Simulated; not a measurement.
A series of calculations on C$_{3}$H$_{4}$N$_{2}$

Part 1: Relaxation

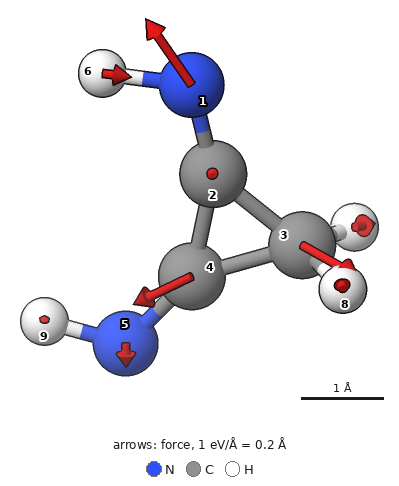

Starting geometry of C$_{3}$H$_{4}$N$_{2}$ with the computed forces as red arrows. A ball-and-stick model, seen at a tilt.

The run was meant to prepare an end point of a later path (torsion) calculation, from a guessed geometry; whether the relaxed structure still is that end point isn't judged here.

The calculation used RKS revPBE-D4/def2-SVP. (no spin polarisation; force threshold 0.015 eV/Å; at most 40 steps)

What follows when this structure is relaxed?

It isn't relaxed: the largest force vector, on an N atom, is 5.14 eV/Å. The final displacements follow the starting forces only in part (cosine between the two patterns 0.64). Over 6 accepted moves (7 points after the start) the energy falls by 0.664 eV. Largest force component: 4.4 eV/Å at the start, 0.0066 eV/Å at the end. The line search rejected the trial step at point 2 of the run, counted from 0. An H atom moves most after the best rigid fit: 0.11 Å. By element the largest moves are H 0.11 Å, N 0.10 Å, C 0.10 Å. Among the contacts that change: C–C 1.415 → 1.509 Å, C–C 1.379 → 1.458 Å, H–N 1.103 → 1.039 Å, C–H 1.054 → 1.109 Å. Bond angles that change, for instance: C–C–N 149.8° → 156.1°, C–C–H 112.6° → 118.7°, C–N–H 114.9° → 109.2°. The run took 15 s on 1 thread of AMD EPYC 7R13 Processor (Zen 3), with other jobs on the host, peak memory 0.18 GiB.

Part 2: Relaxation

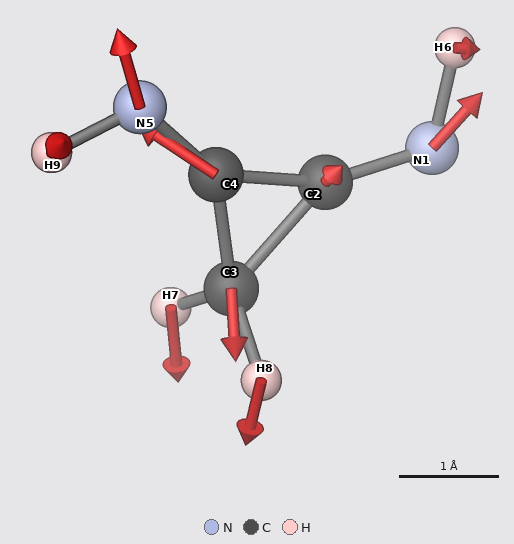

A relaxation of C3H4N2. The starting structure is drawn; red arrows show the displacements, 10 times their true length. The two geometries are superimposed by the best rigid fit.

A ball-and-stick model, seen at a tilt.

The run was meant to prepare an end point of a later path (torsion) calculation, from a guessed geometry; whether the relaxed structure still is that end point isn't judged here.

Method: RKS revPBE-D4/def2-SVP.

The input:
```yaml
crystal:
  periodic: [false, false, false]
  atoms:
    - { symbol: "N", position_ang: [-0.1343, 0.3298, -1.8715] }
    - { symbol: C, position_ang: [0.0171, -0.0087, -0.7003] }
    - { symbol: C, position_ang: [0.6196, -1.0095, 0.1322] }
    - { symbol: C, position_ang: [-0.039, 0.1214, 0.6715] }
    - { symbol: "N", position_ang: [-0.5314, 0.673, 1.6999] }
    - { symbol: H, position_ang: [-0.7495, 1.2456, -1.8923] }
    - { symbol: H, position_ang: [0.2159, -1.9813, 0.1874] }
    - { symbol: H, position_ang: [1.763, -0.9486, 0.2399] }
    - { symbol: H, position_ang: [-0.3284, 0.193, 2.59077] }
basis:
  gaussian: { orbitals: def2-SVP }
hamiltonian:
  xc: revpbe
  dispersion: d4
relax:
  f_tol: 0.015
  max_steps: 40
output:
  orbitals: {}
```

Command:
```bash
dft run input.yaml --threads 1 --pin off --max-ram 2048MiB --backend cpu --events-out ev --progress --plain --runs-dir out
```

> What did the optimiser do to the structure, and how much energy did it gain?

The atom that moves furthest after the best rigid fit is C4 (0.098 Å). Largest moves by element: C 0.098 Å, H 0.096 Å, N 0.091 Å. Among the contacts that change: C3–C4 1.415 → 1.521 Å, C2–C3 1.434 → 1.513 Å, C2–C4 1.379 → 1.445 Å, N1–H6 1.103 → 1.039 Å. Among the angles between lasting bonds that change: C4–C3–H8 112.6° → 118.9°, C4–N5–H9 114.9° → 109.5°, C3–C4–N5 146.9° → 151.0°. The energy falls by 15.2 kcal/mol in 10 accepted moves (11 points after the start). The largest force component goes from 4.6 to 0.0086 eV/Å. The line search rejected the trial step at point 5 of the run, counted from 0.

Part 3: Path

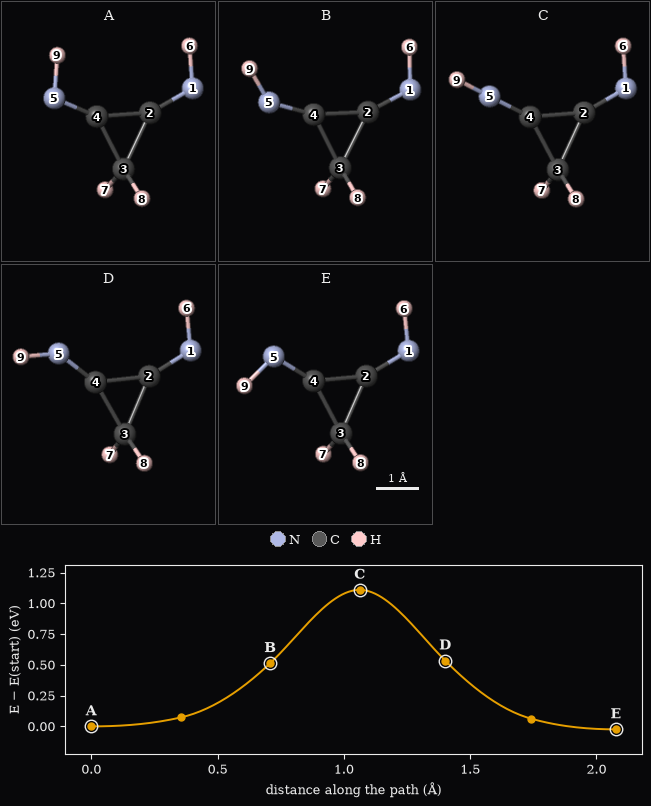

A search for the minimum-energy path of C3H4N2 by the nudged elastic band. Images are numbered from 0 (start) to 6 (end). Frames A to E are images 0, 2, 3, 4, 6. A ball-and-stick model, seen at a tilt.

Level of theory: RKS revPBE-D4/def2-SVP. Settings: 5 movable images; climbing image; force threshold 0.05 eV/Å; iteration limit 60; starting path through a guess of the saddle point.

Question: Read off the barrier and say what moves.

Answer: The highest point, image 3, lies 1.11 eV above the start and 1.13 eV above the end; the end is at −0.02 eV relative to the start. The motion is an in-plane inversion: the angle C4–N5–H9 opens from 109° to 179° on the way and closes on the other side (109° at the end). No bond forms or breaks between the ends. Bond angles that change up to the highest image, for instance: C4–N5–H9 109.2° → 179.2°, C3–C4–N5 142.8° → 147.2°. The band converged in 14 iterations. The largest component of the band force went from 15 to 0.035 eV/Å. The climbing image converged on the top of the path. Its vibrational analysis gives 2 imaginary modes over 30i cm⁻¹, so it isn't confirmed as a transition state.
